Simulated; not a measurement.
# Li_Si in SiC: formation energy and charge states

Li on a Si site (Li_Si) in SiC (F4̄3m), in a supercell of 54 atoms. The total energies were computed with r²SCAN. Formation energies are given with chemical potentials of the pure elements. For Si that is the Si-rich limit. Other conditions shift all charge states alike, by an amount that depends on the compounds of Li too. Each straight piece belongs to one charge state, whose charge is the slope; dots mark the transition levels.

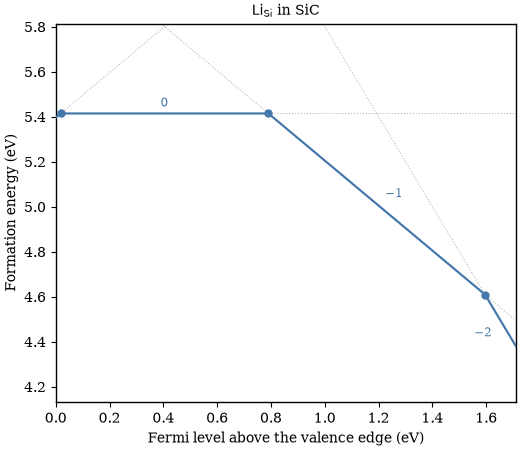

As the Fermi level rises through the gap, the lowest state goes +1 → 0 → −1 → −2. The transition levels are ε(+1/0) = 0.02 eV, ε(0/−1) = 0.79 eV and ε(−1/−2) = 1.60 eV, counted from the valence edge. ε(+1/0) and ε(−1/−2) lie so close to a band edge that a cell of 54 atoms can't tell them from shallow levels.

Charge states from +1 to −2 were run. Charged states carry corrections for the periodic images and the potential's zero, of up to 1.40 eV. The gap is 1.71 eV in r²SCAN, as a rule still less than the measured one. The chemical potential of Li is that of the pure element; where a compound with the host's elements holds it more firmly, the true limit is lower, which raises all these energies alike and leaves the levels alone.

Measured cost of this study's runs, whether or not they are used above, all on 4 threads of Intel Xeon Platinum 8259CL at 2.50GHz (Skylake/Cascade Lake), shared host:

| run | level | formula | atoms | charge | k-mesh | cutoff | runs | wall time |
| --- | --- | --- | --- | --- | --- | --- | --- | --- |
| relaxation of atoms | r2SCAN, spin-polarised | LiSi26C27 | 54 | -2 to +1 | 2×2×2 | 500 eV | 5 | 5.5 to 10 min each |
| relaxation of atoms | r2SCAN | LiSi26C27 | 54 | -1 to +1 | 2×2×2 | 500 eV | 2 | 4.1 to 6.5 min each |
| relaxation of atoms | r2SCAN | SiC | 2 | 0 | 6×6×6 | 500 eV | 1 | 2 s |
| SCF and fields at the nuclei, from a saved state | r2SCAN, spin-polarised | LiSi26C27 | 54 | -2 to +1 | 2×2×2 | 500 eV | 5 | 47 to 60 s each |
| SCF, from a saved state | r2SCAN, spin-polarised | LiSi26C27 | 54 | 0 | 2×2×2 | 500 eV | 5 | 99 s to 3.5 min each |
| SCF, from a saved state | r2SCAN | LiSi26C27 | 54 | -1 to +1 | 2×2×2 | 500 eV | 2 | 21 to 38 s each |
| SCF and bands | r2SCAN | SiC | 2 | 0 | 6×6×6 | 500 eV | 1 | 2.7 s |
| place-levels (post-processing) | r2SCAN | LiSi26C27 | 54 | 0 | – | – | 1 | 1.4 s |

Each time is that of one step. Some steps read the files of earlier runs, which need not all be listed here.
